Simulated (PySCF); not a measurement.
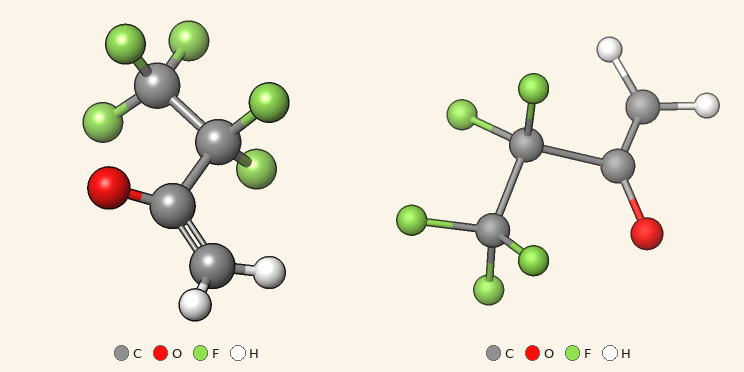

Both panels show the same species.

State: charge −1, singlet. Geometry: a frame of a GFN2-xTB molecular-dynamics simulation, not a minimum.

**Give the formula.**

C4H2F5O(-), 12 atoms: 4 carbon, 2 hydrogen, 5 fluorine and 1 oxygen.

**What is its SMILES?**

C=C([O-])C(F)(F)C(F)(F)F

The PBE0/pcSseg-1 NMR shielding run behind this (12 atoms in its input) took 59 s of wall time on one thread (processor not recorded).
